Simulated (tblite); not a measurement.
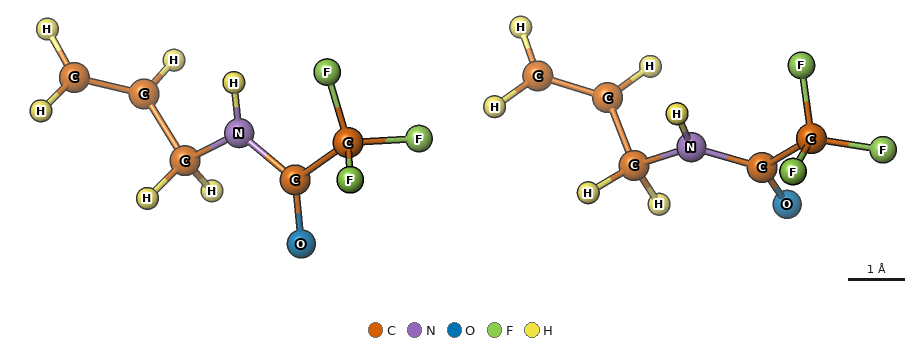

Two geometries of C$_{5}$H$_{6}$F$_{3}$NO, drawn at one scale. One is the start of a relaxation, the other its converged end. Style: ball-and-stick. Shown at a tilt.

Computed with GFN2-xTB geometry optimisation, gas phase (tblite 0.8.0). 

### Which geometry has the lower energy?

The right one is the relaxed one. The atom that moves furthest after the best rigid fit is the O atom (1.18 Å). Largest moves by element: O 1.18 Å, H 0.96 Å, N 0.44 Å, C 0.40 Å, F 0.39 Å. Among the contacts that change: C–N 1.396 → 1.338 Å, C–F 1.360 → 1.325 Å, C–H 1.096 → 1.076 Å, C–O 1.223 → 1.203 Å. Among the angles between lasting bonds that change: N–C–O 122.2° → 127.1°, N–C–H 110.5° → 106.3°, C–C–N 106.9° → 111.1°. Groups turn about C–C by about 55°, C–N by about 50°. The energy falls by 23.3 kJ/mol in 130 geometry steps. Cost: 2.5 s on 1 thread of Intel(R) Xeon(R) Processor @ 2.50GHz (shared host).
